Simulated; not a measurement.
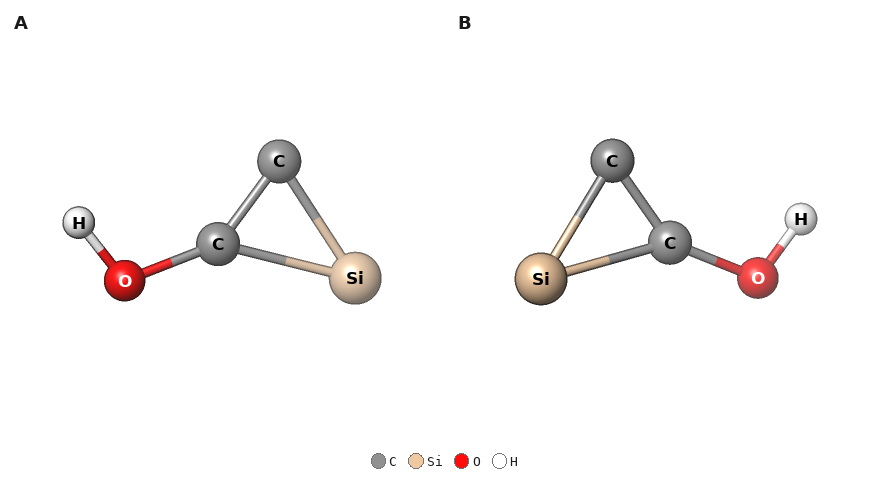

Atoms fade into the background with distance from the viewer. State: neutral, doublet. The geometry was computed by an optimisation with PBE0-D4/def2-TZVP. No frequency run is at hand to confirm it as a minimum.

**Can A be turned into B by a rotation alone?**

Yes. They are the same structure, C2HOSi, seen from two directions. With point group Cs it is achiral, so its mirror image would be the same too.

Time and hardware: the PBE0-D4/def2-TZVP run behind this (5 atoms in its input) took 24 s of wall time on 2 threads of Intel Xeon 6975P-C. The host was shared with other jobs. The program was a development build.
